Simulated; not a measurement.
## Al/MgO/Ti: conductance against the thickness of the layer

Aim: the conductance of Al/MgO/Ti junctions as the barrier thickens. The lower electrode is Al fcc(111), the upper one Ti hcp(0001); the barrier is MgO rock salt(111) (Mg and O faces). In the first transport cell, after relaxation, the nearest pair of electrode and barrier is Al–Mg at 2.94 Å, at a slant, at the lower face and Ti–O at 2.19 Å, at a slant, at the upper one. All share a net of side 2.857 Å, which strains the lower electrode by +0.0 %, the upper one by -2.5 % and the barrier by -4.9 %, against typed lattice constants near PBE's. The first steps treat the bulk electrodes alone.

Calculated with an electronic-structure code; PBE DFT, plane waves, PAW files, in the first sound run; inputs show where later runs differ.

## 1. Set-up

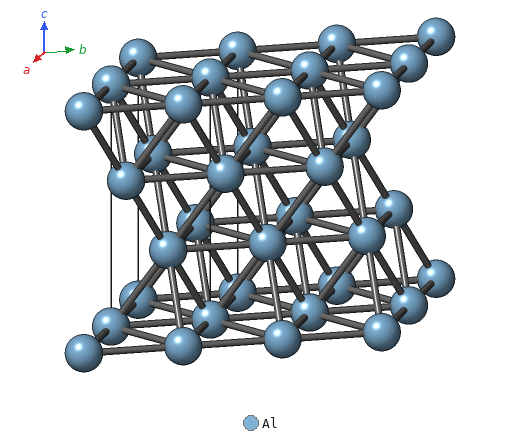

The starting structure, seen slightly off an axis (aluminium light blue). 2×3×1 cells are drawn. Some periodic images of atoms are drawn too.

Coordinates:

```cif
data_structure
_symmetry_space_group_name_H-M 'Fm-3m'
_symmetry_Int_Tables_number 225
_cell_length_a 4.0402
_cell_length_b 4.0402
_cell_length_c 4.0402
_cell_angle_alpha 90.000
_cell_angle_beta 90.000
_cell_angle_gamma 90.000
_cell_volume 65.95
loop_
_atom_site_label
_atom_site_type_symbol
_atom_site_symmetry_multiplicity
_atom_site_Wyckoff_symbol
_atom_site_fract_x
_atom_site_fract_y
_atom_site_fract_z
_atom_site_occupancy
Al1 Al 4 a 0.00000 0.00000 0.00000 1
```

## 2. The strained electrode, 3 atoms, electrode Al fcc(111)

The electrode is held to the junction's net and relaxed along the normal; its spacing is used for the ideal lead layers.

input.yaml

```yaml
crystal:
  lattice:
    - [2.857, 0.0, 0.0]
    - [-1.4285, 2.4742345786, 0.0]
    - [0.0, 0.0, 6.9969904098]
  atoms:
    - { symbol: Al, position: [0.0, 0.0, 0.0] }
    - { symbol: Al, position: [0.3333333333, 0.6666666667, 0.3333333333] }
    - { symbol: Al, position: [0.6666666667, 0.3333333333, 0.6666666667] }
kpoints:
  mp_grid: { grid: [18, 18, 4] }
scf:
  occupations: { method: fermi_dirac, width: 0.1 }
  max_iter: 150
hamiltonian:
  xc: pbe
relax:
  f_tol: 0.01
  max_steps: 40
  cell: { fix: [a, b, angles] }
```

Launch:

```sh
$ dft run input.yaml --threads 4 --pin off --max-ram 12288MiB --backend cpu --events-out ev --progress --plain --runs-dir out
```

The runs that follow: the strained electrode, 2 atoms, electrode Ti hcp(0001); relaxing the interfaces; the open system: T(E); conductance, atomic planes in the barrier 4, gap between the electrodes 7.62 Å; conductance, 25 atoms; conductance, atomic planes in the barrier 8, gap between the electrodes 12.62 Å; conductance on a fine mesh, atomic planes in the barrier 12, gap between the electrodes 17.62 Å; conductance, atomic planes in the barrier 14, gap between the electrodes 20.12 Å; conductance, atomic planes in the barrier 16, gap between the electrodes 22.62 Å; conductance, atomic planes in the barrier 18, gap between the electrodes 25.11 Å; comparing the runs; fit against thickness; A repeat with changed settings, 25 atoms; A check of the settings, 23 atoms. Settings of the main run: atomic planes in the barrier 6, cutoff 420 eV, 12×12×1 k-mesh, Fermi-Dirac occupations, smearing width 0.1 eV, left electrode Al fcc(111), right electrode Ti hcp(0001), barrier MgO rock salt(111), barrier faces Mg and O faces, net side 2.857 Å, left strain 0.0001, right strain -0.0249, barrier strain -0.0493, gap between the electrodes 10.12 Å, lead length (16.3, 23.78) Å, alignment non-magnetic, PAW set soft 2.

What does the calculation give for the decay constant β?

A fit of ln G against d gives β = 0.74 Å⁻¹, and step by step the slopes are 0.91, 0.83, 0.73, 0.68, 0.67 and 0.66 Å⁻¹. They differ by more than a fifth, so the fit is an average; how much of this is a real bend and how much error of the runs wasn't traced. At the Fermi level the layers of the barrier in the wide-window run (6 planes) hold from 8.0e-4 to 0.065 states an eV and atom. For band edges and narrow resonances between the energies solved the program's estimate reaches 90 %, so such features can't be ruled out. The program's largest other error estimate on these conductances is 15 %, from the leads' potential steps.

| Item | Value |
| --- | --- |
| 1/G at 7.62 Å gap | 0.119 Ω um² |
| 1/G at 25.1 Å gap | 54215 Ω um² |
| decay constant β | 0.74 Å⁻¹ |

No spin-orbit coupling, phonons, disorder or image charges enter; the interfaces are ordered, one cell wide and lattice-matched by strain. Semilocal gaps are too small, which can bring a band edge of the barrier nearer to the Fermi level than it is.

Measured cost of this study's runs, whether or not they are used above (PBE, cutoff 420 eV), all on 4 threads of Arm Neoverse V2, shared host:

| run | formula | atoms | k-mesh | wall time |
| --- | --- | --- | --- | --- |
| cell relaxation | Al | 3 | 18×18×4 | 3.1 s |
| cell relaxation | Ti | 2 | 18×18×7 | 4.1 s |
| relaxation of atoms | Mg3Ti4Al4O3 | 14 | 12×12×1 | 30 s |
| SCF, transmission and DOS | Mg3Ti11Al8O3 | 25 | 12×12×1 | 93 s |
| SCF and transmission | Mg2Ti11Al8O2 | 23 | 12×12×1 | 2.1 min |
| SCF and transmission | Mg3Ti11Al8O3 | 25 | 12×12×1 | 2.2 min |
| SCF and transmission | Mg4Ti11Al8O4 | 27 | 12×12×1 | 2.5 min |
| SCF and transmission | Mg6Ti11Al8O6 | 31 | 12×12×1 | 2.7 min |
| SCF and transmission | Mg7Ti11Al8O7 | 33 | 12×12×1 | 3 min |
| SCF and transmission | Mg8Ti11Al8O8 | 35 | 12×12×1 | 3.4 min |
| SCF and transmission | Mg9Ti11Al8O9 | 37 | 12×12×1 | 4 min |
| SCF, transmission and DOS (altered settings) | Mg3Ti11Al8O3 | 25 | 12×12×1 | 2.2 min |
| SCF and transmission (altered settings) | Mg2Ti11Al8O2 | 23 | 12×12×1 | 4.1 min |

[Logs are printed without paths, hosts, clocks, repeated set-up lines and the standing remarks that a program may print on its own settings, such as how far it seeks lower states.]

[Hosts, paths, dates, database ids (printed as entryN), source tags and the programs' standing remarks are cut or masked in the printed files.]
